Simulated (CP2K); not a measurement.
# NEXAFS of 3-formylthiophene from linear-response TDDFT

Aim: the absorption lines of gas-phase 3-formylthiophene (S L₂,₃ edge), atom by atom, and how they depend on functional, basis and the core-level correction.

Program: CP2K 2026.2. Level of theory: linear-response TDDFT with core-valence separation, all-electron GAPW. Results are calculated unless marked as measured.

**1. Set-up**

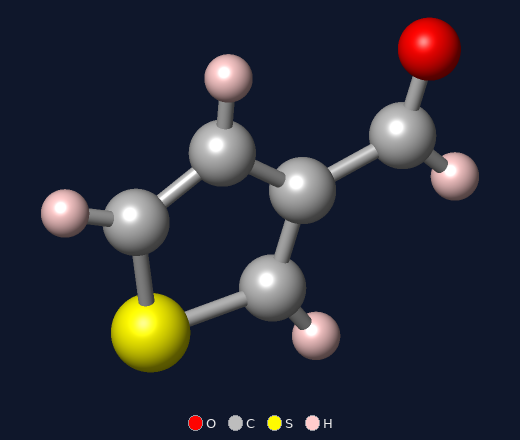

The starting structure, seen tilted (oxygen red, carbon light grey, sulfur yellow, hydrogen pink).

Bond lengths: O1–C2 1.227 Å, C2–C3 1.454 Å, C3–C4 1.433 Å, C4–C5 1.377 Å, C5–S6 1.709 Å, C3–C7 1.382 Å, S6–C7 1.712 Å, C2–H8 1.103 Å, C4–H9 1.085 Å, C5–H10 1.082 Å, C7–H11 1.082 Å. Angles: O1–C2–C3 123.5°, O1–C2–H8 120.7°, C3–C2–H8 115.8°, C2–C3–C4 125.7°, C2–C3–C7 123.3°, C4–C3–C7 110.9°, C3–C4–C5 112.7°, C3–C4–H9 124.0°, C5–C4–H9 123.4°, C4–C5–S6 111.9°, C4–C5–H10 127.8°, S6–C5–H10 120.3°, C5–S6–C7 91.8°, C3–C7–S6 112.6°.

**2. Relaxing the start structure**

The start structure is a rough guess, built from the bonding pattern.

Contents of run.inp:

```
&GLOBAL
  PROJECT mol
  RUN_TYPE GEO_OPT
  PRINT_LEVEL LOW
  PREFERRED_DIAG_LIBRARY SCALAPACK
&END GLOBAL
&MOTION
  &GEO_OPT
    OPTIMIZER BFGS
    MAX_ITER 60
    MAX_FORCE 6.0E-4
    MAX_DR 6.0E-3
    RMS_DR 3.0E-3
  &END GEO_OPT
&END MOTION
&FORCE_EVAL
  &DFT
    BASIS_SET_FILE_NAME BASIS_MOLOPT_UZH
    POTENTIAL_FILE_NAME POTENTIAL_UZH
    CHARGE 0
    &MGRID
      CUTOFF 320
      REL_CUTOFF 40
    &END MGRID
    &SCF
      EPS_SCF 1.0E-6
      MAX_SCF 60
    &END SCF
    &XC
      &XC_FUNCTIONAL PBE
      &END XC_FUNCTIONAL
    &END XC
  &END DFT
  &SUBSYS
    &CELL
      ABC 13 13 13
      PERIODIC XYZ
    &END CELL
    &TOPOLOGY
      &CENTER_COORDINATES
      &END CENTER_COORDINATES
    &END TOPOLOGY
    &COORD
      O    -2.353200   -1.244300    0.423300
      C    -1.860900   -0.143200    0.199600
      C    -0.434000    0.077500    0.028700
      C     0.582800   -0.930600    0.094300
      C     1.846900   -0.422800   -0.107300
      S     1.822000    1.264800   -0.376200
      C     0.117400    1.319400   -0.223300
      H    -2.498900    0.753200    0.116000
      H     0.384700   -1.980400    0.281900
      H     2.784600   -0.962000   -0.109500
      H    -0.391600    2.268400   -0.327500
    &END COORD
    &KIND O
      BASIS_SET TZV2P-MOLOPT-PBE-GTH-q6
      POTENTIAL GTH-PBE-q6
    &END KIND
    &KIND C
      BASIS_SET TZV2P-MOLOPT-PBE-GTH-q4
      POTENTIAL GTH-PBE-q4
    &END KIND
    &KIND S
      BASIS_SET TZV2P-MOLOPT-PBE-GTH-q6
      POTENTIAL GTH-PBE-q6
    &END KIND
    &KIND H
      BASIS_SET TZV2P-MOLOPT-PBE-GTH-q1
      POTENTIAL GTH-PBE-q1
    &END KIND
  &END SUBSYS
&END FORCE_EVAL
```

Command:

```bash
$ OMP_NUM_THREADS=2 cp2k.psmp -i run.inp -o run.out
```

Numbers of over 12 decimals in the logs are rounded to 6 here.

What it wrote:

```text
 [... set-up and first SCF ...]
    18 DIIS/Diag.  0.95E-06    1.5     0.00000084       -57.0188835877  3.41E-13
  *** SCF run converged in    18 steps ***
  Electronic density on regular grids:        -36.0000000441       -0.0000000441
  Core density on regular grids:               35.9999999973       -0.0000000027
  Total charge density on r-space grids:       -0.0000000468
  Total charge density g-space grids:          -0.0000000468
  Overlap energy of the core charge distribution:               2.50425e-06
[...]
Total charge density on r-space grids:        0.0000000548
  Total charge density g-space grids:           0.0000000548
  Overlap energy of the core charge distribution:               2.30926e-06
  Self energy of the core charge distribution:               -137.998399
  Core Hamiltonian energy:                                     39.904266
  Hartree energy:                                              56.880172
  Exchange-correlation energy:                                -15.806103
  Total energy:                                               -57.020061
 ENERGY| Total FORCE_EVAL ( QS ) energy [hartree]            -57.020061
```

Run time: 5.2 min. Hardware: 2 threads of Arm Neoverse V1, shared host; peak memory 1.2 GiB; 8.8 min of CPU time.

The optimisation converged. Bond lengths (Å): O1–C2 1.228, C2–C3 1.468, C3–C4 1.431, C3–C7 1.388, C4–C5 1.370, C5–S6 1.728, S6–C7 1.705, C–H 1.086 to 1.118.

**3. S L₂,₃ edge, PBEh(45%), aug-cc-pVDZ**

One atom of each bonding pattern is excited: S6 (bonded to 2 C).

Contents of run.inp:

```
&GLOBAL
  PROJECT mol
  RUN_TYPE ENERGY
  PRINT_LEVEL LOW
  PREFERRED_DIAG_LIBRARY SCALAPACK
&END GLOBAL
&FORCE_EVAL
  &DFT
    BASIS_SET_FILE_NAME EMSL_BASIS_SETS
    POTENTIAL_FILE_NAME POTENTIAL
    AUTO_BASIS RI_XAS MEDIUM
    CHARGE 0
    &MGRID
      CUTOFF 300
      REL_CUTOFF 50
      NGRIDS 5
    &END MGRID
    &QS
      METHOD GAPW
    &END QS
    &POISSON
      PERIODIC NONE
      PSOLVER WAVELET
    &END POISSON
    &SCF
      SCF_GUESS ATOMIC
      EPS_SCF 1.0E-07
      MAX_SCF 60
    &END SCF
    &RELATIVISTIC
      METHOD ZORA
      ZORA_TYPE MP
      TRANSFORMATION ATOM
    &END RELATIVISTIC
    &XC
      &XC_FUNCTIONAL
        &HYB_GGA_XC_PBEH
          _BETA 0.45
        &END HYB_GGA_XC_PBEH
      &END XC_FUNCTIONAL
      &HF
        FRACTION 0.45
        &MEMORY
          MAX_MEMORY 4800
        &END MEMORY
      &END HF
    &END XC
    &XAS_TDP
      &DONOR_STATES
        DEFINE_EXCITED BY_INDEX
        ATOM_LIST 6
        STATE_TYPES 2p
        N_SEARCH 11
        LOCALIZE
      &END DONOR_STATES
      TAMM_DANCOFF T
      N_EXCITED 16
      EXCITATIONS RCS_SINGLET
      EXCITATIONS RCS_TRIPLET
      SOC
      GRID S 150 200
      &KERNEL
        RI_REGION 3
        &XC_FUNCTIONAL
          &HYB_GGA_XC_PBEH
            _BETA 0.45
          &END HYB_GGA_XC_PBEH
        &END XC_FUNCTIONAL
        &EXACT_EXCHANGE
          FRACTION 0.45
        &END EXACT_EXCHANGE
      &END KERNEL
    &END XAS_TDP
    &LOCALIZE
    &END LOCALIZE
  &END DFT
  &SUBSYS
    &CELL
      ABC 14 14 14
      PERIODIC NONE
    &END CELL
    &TOPOLOGY
      &CENTER_COORDINATES
      &END CENTER_COORDINATES
    &END TOPOLOGY
    &COORD
      O    -2.393160   -1.220121    0.390791
      C    -1.859509   -0.132471    0.187668
      C    -0.415152    0.075554    0.027357
      C     0.585361   -0.944691    0.101941
      C     1.848506   -0.450528   -0.092618
      S     1.829273    1.254776   -0.368970
      C     0.131746    1.325978   -0.225595
      H    -2.476967    0.796253    0.109538
      H     0.352815   -1.989449    0.292135
      H     2.793652   -0.985086   -0.092594
      H    -0.396565    2.269785   -0.329653
    &END COORD
    &KIND O
      BASIS_SET aug-cc-pVDZ
      POTENTIAL ALL
    &END KIND
    &KIND C
      BASIS_SET aug-cc-pVDZ
      POTENTIAL ALL
    &END KIND
    &KIND S
      BASIS_SET aug-cc-pVDZ
      POTENTIAL ALL
    &END KIND
    &KIND H
      BASIS_SET aug-cc-pVDZ
      POTENTIAL ALL
    &END KIND
  &END SUBSYS
&END FORCE_EVAL
```

What it wrote:

```text
[banner, memory and clock lines left out]
 [... set-up lines ...]
 [... banner ...]
 TOTAL NUMBERS AND MAXIMUM NUMBERS
  Total number of            - Atomic kinds:                                   4
                             - Atoms:                                         11
                             - Shell sets:                                    76
                             - Shells:                                        85
                             - Primitive Cartesian functions:                154
                             - Cartesian basis functions:                    215
                             - Spherical basis functions:                    201
  Maximum angular momentum of the orbital basis functions:                     2
 SCF PARAMETERS         Density guess:                                    ATOMIC
                        max_scf:                                              60
                        max_scf_history:                                       0
                        max_diis:                                              4
                        eps_scf:                                        1.00E-07
                        eps_scf_history:                                0.00E+00
                        eps_diis:                                       1.00E-01
                        eps_eigval:                                     1.00E-05
                        level_shift [a.u.]:                             0.000000
                        Mixing method:                           DIRECT_P_MIXING
                        No outer SCF
 Extrapolation method: initial_guess
 Number of electrons:                                                         58
 Number of occupied orbitals:                                                 29
 Number of molecular orbitals:                                                29
 Number of orbital functions:                                                201
 Number of independent orbital functions:                                    201
 SCF WAVEFUNCTION OPTIMIZATION
  Step     Update method      Time    Convergence         Total energy    Change
     1 P_Mix/Diag. 0.40E+00   23.1     3.15312970      -669.7131880757 -6.70E+02
     2 P_Mix/Diag. 0.40E+00    4.0     1.54190897      -668.6592254336  1.05E+00
     3 P_Mix/Diag. 0.40E+00    4.0     0.66640626      -668.1771370126  4.82E-01
     4 P_Mix/Diag. 0.40E+00    4.0     0.37892073      -667.9432963670  2.34E-01
     5 P_Mix/Diag. 0.40E+00    4.0     0.23487336      -667.8235396973  1.20E-01
     6 P_Mix/Diag. 0.40E+00    4.0     0.14384916      -667.7593291557  6.42E-02
     7 P_Mix/Diag. 0.40E+00    4.0     0.08714506      -667.7236601646  3.57E-02
     8 DIIS/Diag.  0.18E-02    4.0     0.07908686      -667.7033341849  2.03E-02
     9 DIIS/Diag.  0.41E-03    4.0     0.00091949      -667.6745109716  2.88E-02
    10 DIIS/Diag.  0.64E-03    4.0     0.00150014      -667.6745094302  1.54E-06
    11 DIIS/Diag.  0.20E-03    4.0     0.00056671      -667.6745116720 -2.24E-06
    12 DIIS/Diag.  0.45E-04    4.0     0.00005565      -667.6745117400 -6.79E-08
    13 DIIS/Diag.  0.19E-04    4.0     0.00001810      -667.6745117412 -1.19E-09
    14 DIIS/Diag.  0.47E-05    4.0     0.00000516      -667.6745117414 -2.14E-10
    15 DIIS/Diag.  0.16E-05    4.0     0.00000310      -667.6745117414 -1.85E-11
    16 DIIS/Diag.  0.84E-06    3.9     0.00000147      -667.6745117414 -2.39E-12
    17 DIIS/Diag.  0.32E-06    4.0     0.00000037      -667.6745117414 -5.68E-13
    18 DIIS/Diag.  0.11E-06    3.9     0.00000012      -667.6745117414  3.41E-13
    19 DIIS/Diag.  0.17E-06    4.1     0.00000013      -667.6745117414 -7.96E-13
    20 DIIS/Diag.  0.41E-07    4.0     0.00000001      -667.6745117414  6.82E-13
  *** SCF run converged in    20 steps ***
  Electronic density on regular grids:        -39.9220432738       18.0779567262
  Core density on regular grids:               58.0000000000       -0.0000000000
  Hard and soft densities (Lebedev):         -275.3763171713     -257.2983609695
  Total Rho_soft + Rho1_hard - Rho1_soft      -57.9999994757
  Total charge density (r-space):               0.0000005243
  Total Rho_soft + Rho0_soft (g-space):         0.0000006274
  Overlap energy of the core charge distribution:               9.04414e-06
  Self energy of the core charge distribution:               -396.059241
  Core Hamiltonian energy:                                   -271.514215
  Hartree energy:                                             128.643472
  Exchange-correlation energy:                                -11.315862
  Hartree-Fock Exchange energy:                               -27.238670
  GAPW| Exc from hard and soft atomic rho1:                   -23.889401
  GAPW| local Eh = 1 center integrals:                        -66.300603
  Total energy:                                              -667.674512
  !===========================================================================!
  !                              XAS TDP                                      !
  !    Starting TDDFPT driven X-rays absorption spectroscopy calculations     !
  !===========================================================================!
  # Create and initialize the XAS_TDP environment
 LOCALIZE| The spread relative to a set of orbitals is computed
 LOCALIZE| Orbitals to be localized: Those with index between          1 and       11
 LOCALIZE| Spread defined by the Berry phase operator
 LOCALIZE| Optimal unitary transformation generated by Jacobi algorithm
  XAS_TDP| Reference calculation: Restricted Closed-Shell Kohn-Sham
  XAS_TDP| Tamm-Dancoff Approximation (TDA): On
  XAS_TDP| Transition Dipole Representation: VELOCITY
  XAS_TDP| EPS_PGF_XAS: 1.0E-05 (= EPS_PGF_ORB)
  XAS_TDP| EPS_FILTER: 1.0E-10
  XAS_TDP| Radial Grid(s) Info: Kind,  na,  nr
                                   S, 150, 200
  XAS_TDP| RI Region's Radius:  3.00 Ang
  XAS_TDP| XC Kernel Functional(s) used for the kernel:
 [... set-up lines ...]
  XAS_TDP| Exact Exchange Kernel: Yes
  EXACT_EXCHANGE| Scale: 0.450
  EXACT_EXCHANGE| Potential : Coulomb
  EXACT_EXCHANGE| EPS_SCREENING: 1.0E-08
  XAS_TDP| Overlap matrix occupation:  1.00
  # Localizing core orbitals for better identification
    Spread Functional     sum_in -w_i ln(|z_in|^2)    sum_in w_i(1-|z_in|^2)
                          sum_in w_i(1-|z_in|^2)/n
    Initial Spread (Berry) :                 1.6153499434        1.6121425983
                                             0.1465584180
    Localization by iterative Jacobi rotation
    Localization  for spin   1 converged in   4162 iterations
    Spread Functional     sum_in -w_i ln(|z_in|^2)    sum_in w_i(1-|z_in|^2)
                          sum_in w_i(1-|z_in|^2)/n
    Total Spread (Berry) :                   1.3537142319        1.3517357608
                                             0.1228850692
  # Diagonalize localized MOs wrt the KS matrix in the subspace of each excited
    atom for better donor state identification.
  # Assign the relevant subset of the   11  lowest energy MOs to excited atoms
                    Associated    Associated        Distance to   MO spread (Ang^2)
  Spin  MO index    atom index     atom kind    MO center (Ang)   -w_i ln(|z_ij|^2)
     1         1             6             S          5.166E-06           3.563E-03
     1         8             6             S          1.975E-03           7.640E-02
     1         9             6             S          1.193E-04           6.825E-02
     1        10             6             S          1.879E-03           6.819E-02
     1        11             6             S          4.150E-05           6.809E-02
  # Integrating the xc kernel on the atomic grids ...
      Excited atom, natoms in RI_REGION:
                 6                    7
  # Computing the RI 3-center Coulomb integrals ...
  # Computing the RI 3-center Exchange integrals for batch    1(/   1) of 1 atoms of kind: S
  # Start of calculations for donor state of type 2p for atom   6 of kind S
    The following localized MO(s) have been associated with the donor state(s)
    based on the overlap with the components of a minimal STO basis:
                                             Spin   MO index     overlap(sum)
                                                1          9          1.56930
                                                1         10          1.45704
                                                1         11          1.23368
    The next best overlap for spin 1 is 0.01447 for MO with index    8
    Mulliken population analysis retricted to the associated MO(s) yields:
                                                  Spin  MO index     charge
                                                     1         9      1.003
                                                     1        10      1.002
                                                     1        11      1.000
    Calculations done:
    First singlet XAS excitation energy (eV):                164.527205
    First triplet XAS excitation energy (eV):                164.287390
    First SOC XAS excitation energy (eV):                    163.964417
  !===========================================================================!
  !     End of TDDFPT driven X-rays absorption spectroscopy calculations      !
  !===========================================================================!
 ENERGY| Total FORCE_EVAL ( QS ) energy [hartree]           -667.674512
```

The job ended after 1.8 min (2 threads; peak memory 2.4 GiB).

201 basis functions. The leading line of an atom is its first one with 35 % of the strongest within 2.5 eV of its lowest line over the strength cut. The first lines with a strength over 0.0003, states within 0.01 eV together:

```
              atom  energy (eV)  states  strength, one atom
S6 (bonded to 2 C)       164.14       1              0.0003
                         164.65       1              0.0022
                         164.93       1              0.0018
                         165.73       2              0.0017
                         166.04       1              0.0035
                         166.20       1              0.0010
                         166.24       4              0.0007
```

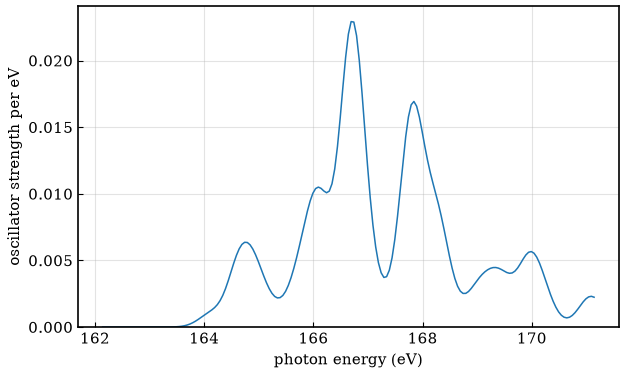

The S L₂,₃ spectrum of all atoms, Gaussian full width 0.5 eV.

**4. GW2X correction, S L₂,₃ edge**

Changed: GW2X switched on. The orbitals of the earlier run with this functional and basis are copied in, so most of the SCF is skipped.

run.inp: that of step 3 with these lines changed.

```diff
@@ -25,3 +25,3 @@
     &SCF
-      SCF_GUESS ATOMIC
+      SCF_GUESS RESTART
       EPS_SCF 1.0E-07
@@ -72,2 +72,4 @@
       &END KERNEL
+      &GW2X
+      &END GW2X
     &END XAS_TDP
```

What it wrote:

```text
 [... SCF ...]
 Total energy:                                              -667.674512
 [...]
  # Start of calculations for donor state of type 2p for atom   6 of kind S
    The following localized MO(s) have been associated with the donor state(s)
    based on the overlap with the components of a minimal STO basis:
                                             Spin   MO index     overlap(sum)
                                                1          9          1.56930
                                                1         10          1.45704
                                                1         11          1.23368
    The next best overlap for spin 1 is 0.01447 for MO with index    8
    Mulliken population analysis retricted to the associated MO(s) yields:
                                                  Spin  MO index     charge
                                                     1         9      1.003
                                                     1        10      1.002
                                                     1        11      1.000
    - GW2X correction for donor MO with spin  1 and MO index    9:
                             iteration                convergence (eV)
                                     1                        9.102792
                                     2                        1.208233
                                     3                        0.009056
      Final GW2X shift for this donor MO (eV):   2.905826
    - GW2X correction for donor MO with spin  1 and MO index   10:
                             iteration                convergence (eV)
                                     1                        9.111483
[...]
Final GW2X shift for this donor MO (eV):   2.966786
    - GW2X correction for donor MO with spin  1 and MO index   11:
                             iteration                convergence (eV)
[...]
2                        1.226293
                                     3                        0.009372
      Final GW2X shift for this donor MO (eV):   2.957411
    Calculations done:
    First singlet XAS excitation energy (eV):                167.492818
    First triplet XAS excitation energy (eV):                167.243374
    First SOC XAS excitation energy (eV):                    166.918702
    Ionization potentials for XPS (GW2X + SOC):              172.875022
                                                             171.821050
                                                             171.728429
  !===========================================================================!
  !     End of TDDFPT driven X-rays absorption spectroscopy calculations      !
  !===========================================================================!
 ENERGY| Total FORCE_EVAL ( QS ) energy [hartree]           -665.760957
```

Elapsed: 36 s, on 2 threads; peak memory 2.5 GiB.

The closing ENERGY line (-665.761 Ha) differs from the SCF total energy (-667.675 Ha); it is printed after the GW2X step and isn't used here.

The lowest line over the strength cut lies at 167.08 eV, against 164.14 eV (PBEh(45%), aug-cc-pVDZ).

Core ionisation energies at this level: S6 171.73/171.82/172.88 eV; the 2p½ level lies 1.10 eV above the 2p3/2 pair.

[end of part 1 of 2]

[Banner, clock and machine lines of the logs are left out without a mark of their own.]

[Logs are printed without paths, hosts, clocks, repeated set-up lines and the standing remarks that a program may print on its own settings, such as how far it seeks lower states.]

[Hosts, paths, dates, database ids (printed as entryN), source tags and the programs' standing remarks are cut or masked in the printed files.]
